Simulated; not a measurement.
# ZrF2: from a guess to a relaxed structure, part 2 of 4

Where does this trial cell of ZrF2 go when cell and atoms are let free, and does the end survive a random kick?

DFT PBE+D3(BJ), scalar-relativistic, plane waves, PAW.

### 3 A loose first relaxation

Contents of input.yaml:

```yaml
crystal:
  lattice:
    - [3.318, 0.0, 0.0]
    - [-1.659, 2.87347229, 0.0]
    - [0.0, 0.0, 4.96564361]
  atoms:
    - { symbol: Zr, position: [0.33333333, 0.66666667, 0.13947349] }
    - { symbol: F, position: [0.0, 0.0, 0.0] }
    - { symbol: F, position: [0.33333333, 0.66666667, 0.54969221] }
basis:
  ecutwfc: 420
kpoints:
  mp_grid: { grid: [6, 6, 4] }
hamiltonian:
  xc: pbe
  dispersion: d3bj
scf:
  occupations: { method: gaussian, width: 0.1 }
  lower_state_search: "off"
output:
  forces: true
  stress: true
  eigenvalues: true
relax:
  adjacent_minimum: "off"
  f_tol: 0.04
  max_steps: 70
  cell: { stress_tol: 0.4 }
```

Launch:

```
$ dft run input.yaml --threads 1 --pin off --max-ram 2048MiB --backend cpu --events-out ev --progress --plain --runs-dir out
```

The log of the run:

```text
Warning: RAYON_NUM_THREADS=1 ignored (pool sized by the plan → 1); use --threads N
Engine: dft, aarch64-unknown-linux-gnu
Pseudopotentials: kind: paw
Pseudopotential: Zr, paw, valence charge 12, recommended cutoff 420 eV (normal), Zr.paw
Pseudopotential: F, paw, valence charge 7, recommended cutoff 420 eV (normal), F.paw
Functional definition: PBE
  parameter kappa = 0.804
  parameter beta = 0.06672455060314922
  exchange = pbe_x(kappa = kappa, mu = beta*pi^2/3)
  correlation = pbe_c(beta = beta)
Crystal: 3 atoms, lattice volume = 47.343 Å³
Basis set: ecut = 420 eV, 929 PW (Γ), exchange–correlation on 48×48×72 points (8 copies of the dense FFT grid, shifted against one another)
Bands: 17, of which v1, the nominal top of the filled ones, is band 13 counted from 1 (12 counted from 0)
Symmetry: 6 space group operations
Space group: P3m1 (ITA 156), of the structure as read, at distance tolerance 3.6e-5 Å
k-points: 24 of 144 (time reversal used)
Non-local potential: Zr, projectors of the file, l = 0: 3, l = 1: 2, l = 2: 2, l = 3: 2
Non-local potential: F, projectors of the file, l = 0: 2, l = 1: 2, l = 2: 1
PAW form: soft (Blöchl's): semilocal exchange-correlation on the pseudo side does not see the compensation charge
PAW one-centre angular grid: Zr, 590 points (default); XC on 64 Gauss nodes
PAW one-centre angular grid: F, 110 points (default); XC on 64 Gauss nodes
Initial density: superposition of atomic densities (neutral atoms: chi_scale 0, normalization atom), corrected by the library's trained network
Initial wavefunctions: pseudopotential atomic-orbital guess
Functional: x = pbe(κ = 0.804, μ = 0.2195149727645171), c = pbe(β = 0.06672455060314922)
SCF iter   1: F=—  HF=-5802.244745 eV  |F-HF|=—  |Δ(HF+E_count)|=         —  Δρ=1.52e-2  dr2=1.47e-1  ethr=1.77e-3  ⟨swp⟩=5.2  Hψ=2022  notcnv=0
preconditioner: auto → none  [insulator: Δε(μ)=0.677 eV  Ē_g=8.922 eV  σ=0.100 eV  W_gap=1.00  n_scr=8 (ndim 8)  ℏωp=20.2 eV  f_vac=0.100  D(μ)=0.00/eV (n_scr^D=0)  ε∞_Penn≈6.1]
SCF iter   2: F=—  HF=-5802.217480 eV  |F-HF|=—  |Δ(HF+E_count)|=   2.73e-2  Δρ=1.07e-2  dr2=4.20e-2  ethr=5.64e-4  ⟨swp⟩=2.8  Hψ=863  notcnv=0
SCF iter   3: F=—  HF=-5802.212186 eV  |F-HF|=—  |Δ(HF+E_count)|=   5.29e-3  Δρ=5.62e-3  dr2=1.14e-2  ethr=1.61e-4  ⟨swp⟩=2.0  Hψ=694  notcnv=0
SCF iter   4: F=—  HF=-5802.210665 eV  |F-HF|=—  |Δ(HF+E_count)|=   1.52e-3  Δρ=1.68e-3  dr2=1.06e-3  ethr=4.39e-5  ⟨swp⟩=1.5  Hψ=620  notcnv=0
SCF iter   5: F=—  HF=-5802.210720 eV  |F-HF|=—  |Δ(HF+E_count)|=   5.45e-5  Δρ=7.25e-4  dr2=1.34e-4  ethr=4.08e-6  ⟨swp⟩=2.0  Hψ=573  notcnv=0
SCF iter   6: F=—  HF=-5802.210747 eV  |F-HF|=—  |Δ(HF+E_count)|=   2.74e-5  Δρ=1.98e-4  dr2=1.04e-5  ethr=5.17e-7  ⟨swp⟩=2.1  Hψ=580  notcnv=0
SCF iter   7: F=—  HF=-5802.210725 eV  |F-HF|=—  |Δ(HF+E_count)|=   2.26e-5  Δρ=4.11e-5  dr2=4.36e-7  ethr=4.00e-8  ⟨swp⟩=2.1  Hψ=679  notcnv=0
SCF iter   8: F=-5802.210725 eV  HF=-5802.210725 eV  |F-HF|=2.84e-8  |Δ(HF+E_count)|=   5.16e-7  Δρ=1.13e-5  dr2=2.98e-8  ethr=3.85e-10  ⟨swp⟩=5.6  Hψ=1863  notcnv=0
SCF 1 converged in 8 iterations: F = -5802.210725 eV  dr2 = 2.98e-8
relax step   1: F+E_penalty+E_count = -5802.21072528 eV  Δ(F+E_penalty+E_count) = +0.000e0 eV  max|allowed force component| = 4.300e0 eV/Å  Δτ_max = 0.0000 Å  P = +12.629 GPa  Ω = 47.343 Å³  (8 SCF iters, dr2 threshold 1.00e-7 eV, accepted)
Crystal: 3 atoms, lattice volume = 48.047 Å³
Basis set: ecut = 420 eV, 939 PW (Γ), exchange–correlation on 48×48×72 points (8 copies of the dense FFT grid, shifted against one another)
Initial density: handed on by an earlier stage of this run
Initial wavefunctions: those handed on with the density
iter 1 solved again at ethr=5.95e-4 eV; its pass at ethr=3.10e-3 eV (dr2=1.55e-1 eV) is discarded
SCF iter   1: F=—  HF=-5803.080507 eV  |F-HF|=—  |Δ(HF+E_count)|=         —  Δρ=2.05e-2  dr2=1.55e-1  ethr=5.95e-4  ⟨swp⟩=1.0  Hψ=2683  notcnv=0
preconditioner: auto → none  [insulator: Δε(μ)=0.826 eV  Ē_g=8.697 eV  σ=0.100 eV  W_gap=1.00  n_scr=8 (ndim 8)  ℏωp=20.0 eV  f_vac=0.089  D(μ)=0.00/eV (n_scr^D=0)  ε∞_Penn≈6.3]
SCF iter   2: F=—  HF=-5803.038877 eV  |F-HF|=—  |Δ(HF+E_count)|=   4.16e-2  Δρ=7.57e-3  dr2=1.65e-2  ethr=5.95e-4  ⟨swp⟩=2.0  Hψ=723  notcnv=0
SCF iter   3: F=—  HF=-5803.037474 eV  |F-HF|=—  |Δ(HF+E_count)|=   1.40e-3  Δρ=5.41e-3  dr2=5.75e-3  ethr=6.36e-5  ⟨swp⟩=2.0  Hψ=811  notcnv=0
SCF iter   4: F=—  HF=-5803.037074 eV  |F-HF|=—  |Δ(HF+E_count)|=   4.00e-4  Δρ=1.83e-3  dr2=6.34e-4  ethr=2.21e-5  ⟨swp⟩=2.0  Hψ=614  notcnv=0
SCF iter   5: F=—  HF=-5803.037169 eV  |F-HF|=—  |Δ(HF+E_count)|=   9.50e-5  Δρ=4.49e-4  dr2=2.86e-5  ethr=2.44e-6  ⟨swp⟩=2.2  Hψ=585  notcnv=0
SCF iter   6: F=—  HF=-5803.037304 eV  |F-HF|=—  |Δ(HF+E_count)|=   1.35e-4  Δρ=2.00e-4  dr2=1.31e-5  ethr=1.10e-7  ⟨swp⟩=2.0  Hψ=644  notcnv=0
SCF iter   7: F=—  HF=-5803.037301 eV  |F-HF|=—  |Δ(HF+E_count)|=   2.87e-6  Δρ=3.93e-5  dr2=3.27e-7  ethr=5.04e-8  ⟨swp⟩=2.0  Hψ=577  notcnv=0
SCF iter   8: F=-5803.037301 eV  HF=-5803.037301 eV  |F-HF|=9.99e-9  |Δ(HF+E_count)|=   1.16e-7  Δρ=9.10e-6  dr2=1.16e-8  ethr=1.15e-9  ⟨swp⟩=4.9  Hψ=1735  notcnv=0
SCF 2 converged in 8 iterations: F = -5803.037301 eV  dr2 = 1.16e-8
relax step   2: F+E_penalty+E_count = -5803.03730112 eV  Δ(F+E_penalty+E_count) = -8.266e-1 eV  max|allowed force component| = 1.658e0 eV/Å  Δτ_max = 0.1584 Å  P = +1.728 GPa  Ω = 48.047 Å³  energy of the carried Pulay correction = -2.235e-3 eV  (8 SCF iters, dr2 threshold 3.00e-7 eV, accepted)
Crystal: 3 atoms, lattice volume = 44.967 Å³
Basis set: ecut = 420 eV, 915 PW (Γ), exchange–correlation on 48×48×72 points (8 copies of the dense FFT grid, shifted against one another)
iter 1 solved again at ethr=1.69e-3 eV; its pass at ethr=3.10e-3 eV (dr2=4.39e-1 eV) is discarded
SCF iter   1: F=—  HF=-5803.364784 eV  |F-HF|=—  |Δ(HF+E_count)|=         —  Δρ=2.96e-2  dr2=4.43e-1  ethr=1.69e-3  ⟨swp⟩=1.0  Hψ=2372  notcnv=0
preconditioner: auto → none  [insulator: Δε(μ)=0.663 eV  Ē_g=8.125 eV  σ=0.100 eV  W_gap=1.00  n_scr=8 (ndim 8)  ℏωp=20.7 eV  f_vac=0.044  D(μ)=0.00/eV (n_scr^D=0)  ε∞_Penn≈7.5]
SCF iter   2: F=—  HF=-5803.263287 eV  |F-HF|=—  |Δ(HF+E_count)|=   1.01e-1  Δρ=2.03e-2  dr2=1.46e-1  ethr=1.69e-3  ⟨swp⟩=2.8  Hψ=768  notcnv=0
SCF iter   3: F=—  HF=-5803.229082 eV  |F-HF|=—  |Δ(HF+E_count)|=   3.42e-2  Δρ=7.65e-3  dr2=1.12e-2  ethr=5.63e-4  ⟨swp⟩=2.4  Hψ=868  notcnv=0
SCF iter   4: F=—  HF=-5803.227888 eV  |F-HF|=—  |Δ(HF+E_count)|=   1.19e-3  Δρ=3.23e-3  dr2=1.20e-3  ethr=4.30e-5  ⟨swp⟩=2.0  Hψ=516  notcnv=0
SCF iter   5: F=—  HF=-5803.228340 eV  |F-HF|=—  |Δ(HF+E_count)|=   4.53e-4  Δρ=1.35e-3  dr2=4.70e-4  ethr=4.62e-6  ⟨swp⟩=2.0  Hψ=592  notcnv=0
SCF iter   6: F=—  HF=-5803.228266 eV  |F-HF|=—  |Δ(HF+E_count)|=   7.46e-5  Δρ=3.03e-4  dr2=1.40e-5  ethr=1.81e-6  ⟨swp⟩=2.0  Hψ=582  notcnv=0
SCF iter   7: F=—  HF=-5803.228187 eV  |F-HF|=—  |Δ(HF+E_count)|=   7.87e-5  Δρ=5.85e-5  dr2=5.76e-7  ethr=5.39e-8  ⟨swp⟩=2.0  Hψ=646  notcnv=0
SCF iter   8: F=-5803.228188 eV  HF=-5803.228188 eV  |F-HF|=1.37e-8  |Δ(HF+E_count)|=   4.32e-7  Δρ=9.51e-6  dr2=1.78e-8  ethr=1.15e-9  ⟨swp⟩=5.0  Hψ=1828  notcnv=0
SCF 3 converged in 8 iterations: F = -5803.228188 eV  dr2 = 1.78e-8
relax step   3: F+E_penalty+E_count = -5803.22818772 eV  Δ(F+E_penalty+E_count) = -1.909e-1 eV  max|allowed force component| = 2.970e-1 eV/Å  Δτ_max = 0.1960 Å  P = +1.971 GPa  Ω = 44.967 Å³  energy of the carried Pulay correction = +7.795e-3 eV  (8 SCF iters, dr2 threshold 3.00e-7 eV, accepted)
[... from here on, the SCF cycles and remarks between the steps are left out ...]
relax step   4: F+E_penalty+E_count = -5803.25642616 eV  Δ(F+E_penalty+E_count) = -2.824e-2 eV  max|allowed force component| = 2.916e-1 eV/Å  Δτ_max = 0.0277 Å  P = +0.505 GPa  Ω = 45.783 Å³  energy of the carried Pulay correction = +5.075e-3 eV  (7 SCF iters, dr2 threshold 3.00e-7 eV, accepted)
relax step   5: F+E_penalty+E_count = -5803.31014695 eV  Δ(F+E_penalty+E_count) = -5.372e-2 eV  max|allowed force component| = 3.575e-1 eV/Å  Δτ_max = 0.0631 Å  P = -0.743 GPa  Ω = 46.783 Å³  energy of the carried Pulay correction = +1.803e-3 eV  (8 SCF iters, dr2 threshold 3.00e-7 eV, accepted)
relax step   6: F+E_penalty+E_count = -5803.33981447 eV  Δ(F+E_penalty+E_count) = -2.967e-2 eV  max|allowed force component| = 5.544e-1 eV/Å  Δτ_max = 0.0809 Å  P = +0.078 GPa  Ω = 47.867 Å³  energy of the carried Pulay correction = -1.665e-3 eV  (7 SCF iters, dr2 threshold 3.00e-7 eV, accepted)
relax step   7: F+E_penalty+E_count = -5803.34988900 eV  Δ(F+E_penalty+E_count) = -1.007e-2 eV  max|allowed force component| = 1.029e-1 eV/Å  Δτ_max = 0.0069 Å  P = -0.347 GPa  Ω = 47.771 Å³  energy of the carried Pulay correction = -1.363e-3 eV  (6 SCF iters, dr2 threshold 3.00e-7 eV, accepted)
relax step   8: F+E_penalty+E_count = -5803.35180926 eV  Δ(F+E_penalty+E_count) = -1.920e-3 eV  max|allowed force component| = 8.018e-2 eV/Å  Δτ_max = 0.0054 Å  P = -0.249 GPa  Ω = 47.453 Å³  energy of the carried Pulay correction = -3.513e-4 eV  (6 SCF iters, dr2 threshold 3.00e-7 eV, accepted)
relax step   9: F+E_penalty+E_count = -5803.35276767 eV  Δ(F+E_penalty+E_count) = -9.584e-4 eV  max|allowed force component| = 4.219e-2 eV/Å  Δτ_max = 0.0051 Å  P = +0.315 GPa  Ω = 47.231 Å³  energy of the carried Pulay correction = +3.583e-4 eV  (5 SCF iters, dr2 threshold 3.00e-7 eV, accepted)
relax step  10: F+E_penalty+E_count = -5803.35254528 eV  Δ(F+E_penalty+E_count) = +2.224e-4 eV  max|allowed force component| = 8.294e-4 eV/Å  Δτ_max = 0.0011 Å  P = +0.004 GPa  Ω = 47.348 Å³  energy of the carried Pulay correction = -1.495e-5 eV  (4 SCF iters, dr2 threshold 3.00e-7 eV, accepted)
relax step  11: F+E_penalty+E_count = -5803.36167253 eV  Δ(F+E_penalty+E_count) = -9.127e-3 eV  max|allowed force component| = 3.640e-3 eV/Å  Δτ_max = 0.0000 Å  P = +0.275 GPa  Ω = 47.348 Å³  stress off target by 1.03e0 GPa  SCF on the basis re-selected at this cell (its energy is not comparable with the rows above)  (6 SCF iters)
relax step  12: F+E_penalty+E_count = -5803.36331520 eV  Δ(F+E_penalty+E_count) = -1.643e-3 eV  max|allowed force component| = 1.013e-2 eV/Å  Δτ_max = 0.0157 Å  P = +0.154 GPa  Ω = 47.645 Å³  energy of the carried Pulay correction = -9.998e-4 eV  (6 SCF iters, dr2 threshold 3.00e-7 eV, accepted)
relax step  13: F+E_penalty+E_count = -5803.36447805 eV  Δ(F+E_penalty+E_count) = -1.163e-3 eV  max|allowed force component| = 1.059e-2 eV/Å  Δτ_max = 0.0000 Å  P = +0.174 GPa  Ω = 47.645 Å³  stress off target by 4.58e-1 GPa  SCF on the basis re-selected at this cell (its energy is not comparable with the rows above)  (6 SCF iters)
relax step  14: F+E_penalty+E_count = -5803.36412553 eV  Δ(F+E_penalty+E_count) = +3.525e-4 eV  max|allowed force component| = 2.803e-3 eV/Å  Δτ_max = 0.0150 Å  P = +0.053 GPa  Ω = 48.032 Å³  energy of the carried Pulay correction = -1.273e-3 eV  (6 SCF iters, dr2 threshold 3.00e-7 eV, accepted)
Basis set: ecut = 420 eV, 955 PW (Γ), exchange–correlation on 48×48×80 points (8 copies of the dense FFT grid, shifted against one another)
iter 1 solved again at ethr=1.92e-7 eV; its pass at ethr=3.10e-3 eV (dr2=4.99e-5 eV) is discarded
SCF iter   1: F=—  HF=-5803.365677 eV  |F-HF|=—  |Δ(HF+E_count)|=         —  Δρ=1.25e-4  dr2=1.02e-6  ethr=1.92e-7  ⟨swp⟩=3.5  Hψ=3018  notcnv=0
preconditioner: auto → none  [insulator: Δε(μ)=0.341 eV  Ē_g=8.280 eV  σ=0.100 eV  W_gap=0.98  n_scr=10 (ndim 8)  ℏωp=20.0 eV  f_vac=0.108  D(μ)=0.11/eV (n_scr^D=0)  ε∞_Penn≈6.9]
SCF iter   2: F=—  HF=-5803.365617 eV  |F-HF|=—  |Δ(HF+E_count)|=   6.03e-5  Δρ=5.82e-5  dr2=4.26e-7  ethr=3.91e-9  ⟨swp⟩=2.0  Hψ=719  notcnv=0
SCF iter   3: F=—  HF=-5803.365617 eV  |F-HF|=—  |Δ(HF+E_count)|=   6.33e-7  Δρ=3.58e-5  dr2=3.00e-7  ethr=1.64e-9  ⟨swp⟩=2.0  Hψ=602  notcnv=0
SCF iter   4: F=—  HF=-5803.365617 eV  |F-HF|=—  |Δ(HF+E_count)|=   6.75e-8  Δρ=5.12e-6  dr2=6.85e-9  ethr=1.15e-9  ⟨swp⟩=2.1  Hψ=587  notcnv=0
SCF iter   5: F=-5803.365617 eV  HF=-5803.365617 eV  |F-HF|=1.14e-9  |Δ(HF+E_count)|=   2.20e-9  Δρ=2.49e-6  dr2=1.82e-9  ethr=7.38e-12  ⟨swp⟩=5.7  Hψ=1661  notcnv=0
SCF 15 converged in 5 iterations: F = -5803.365617 eV  dr2 = 1.82e-9
relax step  15: F+E_penalty+E_count = -5803.36561724 eV  Δ(F+E_penalty+E_count) = -1.492e-3 eV  max|allowed force component| = 2.690e-3 eV/Å  Δτ_max = 0.0000 Å  P = +0.074 GPa  Ω = 48.032 Å³  stress off target by 1.71e-1 GPa  SCF on the basis re-selected at this cell (its energy is not comparable with the rows above)  (5 SCF iters)
basis re-selected at this cell: Δ(F+E_penalty+E_count) = -1.492e-3 eV, ΔP = +0.021 GPa vs the last step (what re-selecting the basis moved, of the pressure what is left beyond the Pulay correction that the steps carried, after the strain that the cell walked since its last selection, with what the two solves' SCF thresholds leave and, on support functions, any second-order correction that the steps lacked; it is no measure of the basis error at this ecutwfc). The dense FFT grid was sized anew with the basis: this SCF ran on 24×24×40 points, the steps before it on 24×24×36, so part of this shift can come from that change (see relax.cell in the input reference). This SCF's stress stands 1.71e-1 GPa from its target on what of the cell is left free (relax.cell.stress_tol is 4.00e-1 GPa) and its largest allowed force component is 2.69e-3 eV/Å (relax.f_tol is 4.00e-2 eV/Å): within both
SCF converged after 5 iterations
Free energy (F): -5803.365617 eV
Harris-Foulkes:  -5803.365617 eV  (|F-HF|=1.14e-9)
Internal energy: -5803.365059 eV  (E = F + TS)
E sigma→0 (E₀):  -5803.365338 eV
Entropy (-TS):   -0.000558 eV (-0.186 meV/atom)
Fermi energy:    8.203402 eV
--- Per-component energies (eV) ---
  E_band       = -230.109463
  E_kinetic    = 745.339519
  E_local      = -2053.375762  (includes V_loc(G=0)·N_el)
  E_nonlocal   = 225.735259
  E_hartree    = 729.230915
  E_xc         = -320.877149
  E_vxc        = -394.914959  (∫ρ·V_xc dr)
  E_paw        = -3354.229545  (= ΣΔE_a)
  E_vpaw       = -211.359698  (= ΣTr[D̂ρ^β])
  E_aug_tail   = 0.004159  (compensation charges beyond the density's cutoff)
  E_ewald      = -1774.719644
  E_disp       = -0.472810  (pairwise vdW)
  E_smearing   = -0.000558  (= −TS)
  E_closure    = -0.000000  (closes the sum)
  Σ components = -5803.365617   (vs F -5803.365617, Δ=0.00e0)
--- Forces (eV/Å), atoms counted from 1 ---
  atom   1  Zr    -0.00000000    -0.00000000     0.00135398
  atom   2  F      0.00000000    -0.00000000    -0.00267417
  atom   3  F     -0.00000000     0.00000000     0.00136822
  max |Σ_I F_I| component: 4.80e-5 eV/Å
--- Stress (GPa, compression-positive) ---
        0.025920      -0.000000       0.000000
       -0.000000       0.025920       0.000000
        0.000000       0.000000       0.170662
  P = ⅓ Tr σ = 0.0742 GPa (0.742 kbar)
--- Band table (eV; the first three rows and the last of 24) ---
  k-point 0: bands = ["-41.6631", "-20.7834", "-19.2385", "-19.2385", "-16.9440", "-15.1133", "0.9456", "1.5768", "1.5768", "2.0878", "3.0759", "3.0759", "6.2441", "9.1913", "9.1913", "11.4445", "11.7724"]
  k-point 1: bands = ["-41.6631", "-20.7990", "-19.2385", "-19.2385", "-16.8807", "-15.1580", "0.8338", "1.5634", "1.5634", "2.1256", "3.0897", "3.0897", "6.2871", "9.1946", "9.1946", "11.7863", "11.7863"]
  k-point 2: bands = ["-41.6630", "-20.8143", "-19.2385", "-19.2385", "-16.8143", "-15.2060", "0.7337", "1.5503", "1.5503", "2.1517", "3.1033", "3.1033", "6.3370", "9.1976", "9.1976", "11.8006", "11.8006"]
  k-point 23: bands = ["-41.5542", "-20.4857", "-20.0908", "-19.7464", "-16.5091", "-15.1911", "0.7162", "0.9128", "1.5038", "2.2922", "2.5005", "2.5880", "8.0464", "8.8656", "10.6768", "11.8992", "12.6007"]
--- Relaxed structure (12 steps of the walk, 12 accepted, 3 SCFs on fresh bases) ---
  F+E_penalty+E_count = -5803.36561724 eV   max|allowed force component| = 2.690e-3 eV/Å   (the final SCF, on the basis selected at the relaxed cell)
  cell:  # Å, volume = 48.0317 Å³
    - [3.2066212354938814, -4.121842298830111e-18, 6.467722765792664e-18]
    - [-1.6033106177469407, 2.7770154502523448, -3.2338613828963505e-18]
    - [9.679447324246709e-18, -8.071253176658466e-33, 5.393884677357644]
  atoms:
    - { symbol: Zr, position: [0.33333333333333337, 0.6666666666666666, 0.19496962979884988] }
    - { symbol: F, position: [-3.9879419382868185e-17, -2.4671622953265865e-17, -0.05185541124629466] }
    - { symbol: F, position: [0.33333333333333337, 0.6666666666666666, 0.5460514814474449] }
```

Wall time 35 s (1 thread of Arm Neoverse V1, shared host); peak memory 0.32 GiB.

Step by step:

| step | E - E(step 1) (eV/cell) | largest force component (eV/Å) | pressure (GPa) | volume (Å³) |
| --- | --- | --- | --- | --- |
| 1 | 0.0000 | 4.3004 | 12.63 | 47.34 |
| 2 | -0.8266 | 1.6582 | 1.73 | 48.05 |
| 3 | -1.0175 | 0.2970 | 1.97 | 44.97 |
| 4 | -1.0457 | 0.2916 | 0.51 | 45.78 |
| 5 | -1.0994 | 0.3575 | -0.74 | 46.78 |
| 6 | -1.1291 | 0.5544 | 0.08 | 47.87 |
| 7 | -1.1392 | 0.1029 | -0.35 | 47.77 |
| 8 | -1.1411 | 0.0802 | -0.25 | 47.45 |
| 9 | -1.1420 | 0.0422 | 0.32 | 47.23 |
| 10 | -1.1418 | 0.0008 | 0.00 | 47.35 |
| 11 | -1.1509 | 0.0036 | 0.28 | 47.35 |
| 12 | -1.1526 | 0.0101 | 0.15 | 47.65 |
| 13 | -1.1538 | 0.0106 | 0.17 | 47.65 |
| 14 | -1.1534 | 0.0028 | 0.05 | 48.03 |
| 15 | -1.1549 | 0.0027 | 0.07 | 48.03 |

Step 1 is the start. Steps 11, 13, 15 each repeat the geometry before them on a plane-wave basis chosen anew, so the energy can jump there without any move.

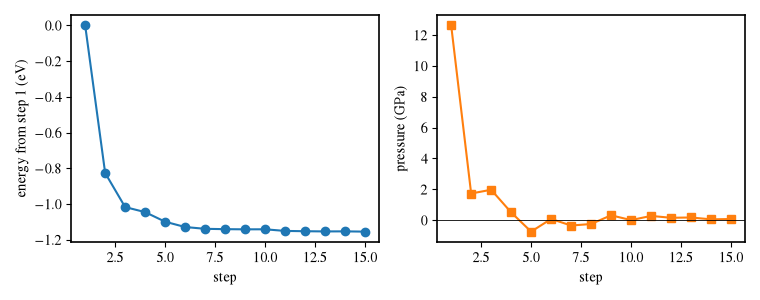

Energy and pressure along the relaxation.

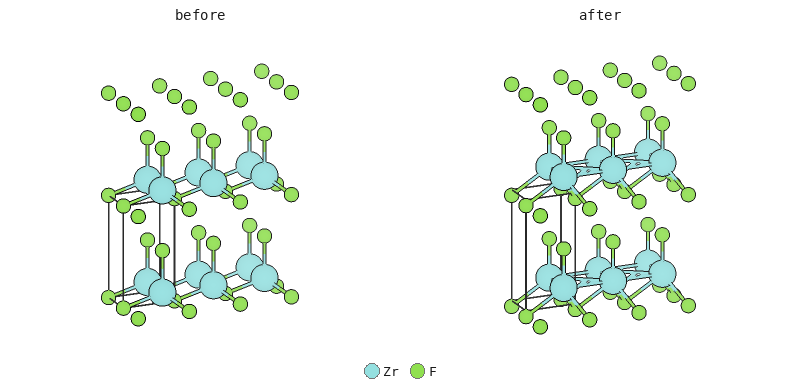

The structure before (left) and after (right) the relaxation, drawn at the same scale.

|  | before | after | change |
| --- | --- | --- | --- |
| a (Å) | 3.318 | 3.207 | -3.4 % |
| b (Å) | 3.318 | 3.207 | -3.4 % |
| c (Å) | 4.966 | 5.394 | +8.6 % |
| volume (Å³/atom) | 15.78 | 16.01 | +1.5 % |
| shortest distance (Å) | 2.037 | 1.894 | -7.0 % |
| space group (0.01 Å) | P3m1 | P3m1 | same |

Forces and stress were held to the start's 6 operations: a distortion of lower symmetry was not tested.

[end of part 2 of 4]
